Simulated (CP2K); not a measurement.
# 1,2-dichloroethane: bond lengths and angles

1,2-dichloroethane (C₂H₄Cl₂), its geometry optimised with PBE in CP2K. Hydrogen atoms carry no label.

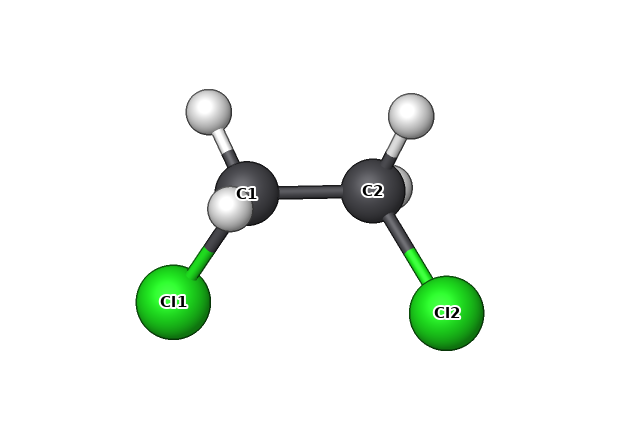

The atoms other than hydrogen don't lie in one plane. Among the bonds without hydrogen the shortest is a C–C bond with 1.513 Å, the longest a C–Cl bond with 1.799 Å.

| bond | length (Å) |
| --- | --- |
| Cl1–C1 | 1.799 |
| C1–C2 | 1.513 |
| C2–Cl2 | 1.799 |

| angle | degrees |
| --- | --- |
| Cl1–C1–C2 | 112.7 |
| C1–C2–Cl2 | 112.7 |

The run (CP2K, relaxation, PBE, C2H4Cl2, 8 atoms, basis TZV2P-MOLOPT) took 41 s on 2 threads of Arm Neoverse V2, shared host.
